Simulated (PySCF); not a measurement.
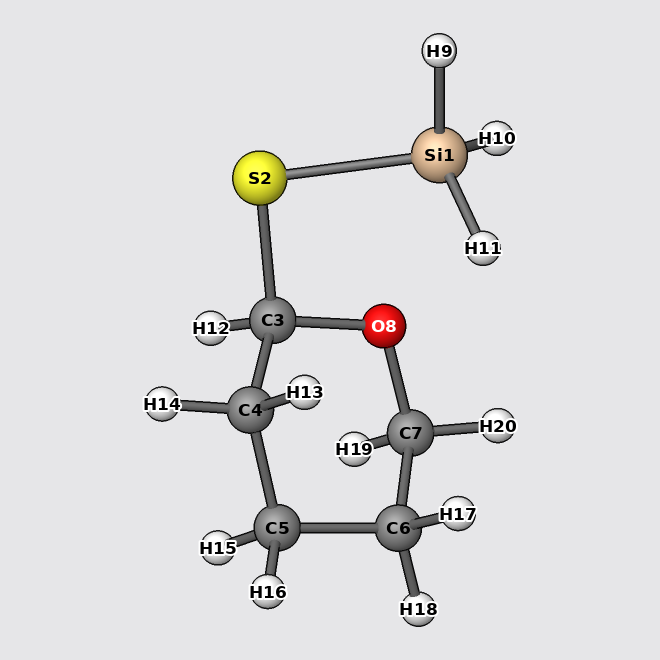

The questions are on isotropic NMR shieldings of the C atoms. The computed structure is the end point of a GFN2-xTB optimisation. No frequency run is at hand to confirm it as a minimum. Method: GIAO PBE0/pcSseg-1 NMR shielding, non-relativistic, gas phase (PySCF 2.14.0).

### Which C atom is the most shielded (lowest chemical shift)?

C5 (160.0 ppm).

### Which C atom is the least shielded (highest chemical shift)?

C3 (106.0 ppm).

### How wide is the range of C shifts?

54.0 ppm.

List the isotropic NMR shieldings of the C atoms.

```json
{"atom": "C3", "σ (ppm)": "106.0"}
{"atom": "C4", "σ (ppm)": "147.1"}
{"atom": "C5", "σ (ppm)": "160.0"}
{"atom": "C6", "σ (ppm)": "158.2"}
{"atom": "C7", "σ (ppm)": "114.6"}
```

The geometry is semi-empirical. Around Si such bond lengths and angles can be off by a tenth of an ångström or more and by several degrees, and values that hang on the shape move with them.

The PBE0/pcSseg-1 NMR shielding run behind this (20 atoms in its input) took 36 s on one thread (processor not recorded).
